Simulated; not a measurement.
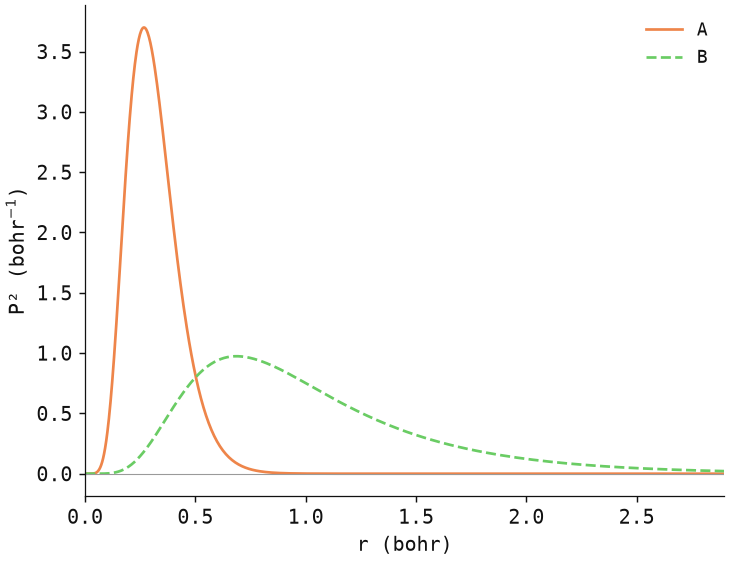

Two nuclei with the same 58 electrons, [Xe] 4f1 5d1 6s2, were computed: Ce; Th³²⁺. Method: non-relativistic Kohn-Sham, SCAN, spin-unpolarised, spherical densities, point nucleus; computed with the in-house radial solver.

The plot shows P² of the 4f orbital in both runs.

Assign A and B.

Answer. A is Th³²⁺ (⟨r⟩ = 0.313 bohr, eigenvalue −1552 eV); B is Ce (⟨r⟩ = 1.03 bohr, eigenvalue −8.48 eV). The larger nuclear charge pulls the orbital in.

Of two timed runs behind this, the shorter needed 0.26 s of wall time and the longer 0.84 s, on one thread (processor not recorded).
